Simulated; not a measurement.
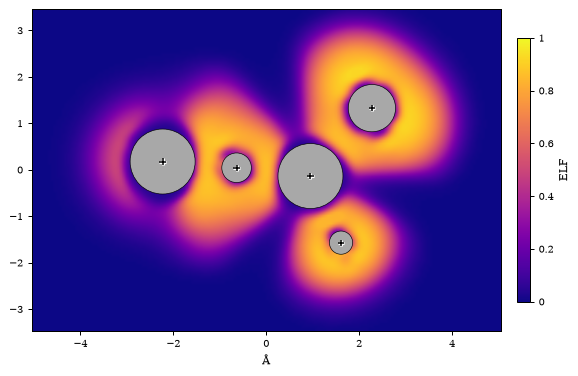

The ELF on a plane through atoms (crosses mark nuclei in the plane; grey discs cover the cores).

These are results of isolated molecule in a Gaussian basis; Kohn-Sham density functional theory, functional PBE0, not measurements.

Candidates:
A. ClF$_{2}$HNSi$_{2}$ (charge +1)
B. H$_{2}$InSSi (charge +1)
C. CH$_{3}$BCl$_{2}$Ge

Question: Which candidate gave the map?

Answer: Candidate A: ClF$_{2}$HNSi$_{2}$ on the plane of atoms Cl1, Si6 and N4, which holds Cl, F, N and Si. Si–F (1.58 Å): the ELF peaks at about 0.85 in the valence shell of F, 0.6 Å from its nucleus, and is about 0.35 at the midpoint. Si–N (1.60 Å): the ELF peaks at about 0.85 between the atoms (a short, strongly polar bond).

Run times: 3 timed runs behind this (inputs of 5 to 8 atoms) took 9.6 to 22 s of wall time each, on 1 to 2 threads of Intel Xeon Platinum 8259CL (Skylake/Cascade Lake). The hosts were shared, and the program was a development build.
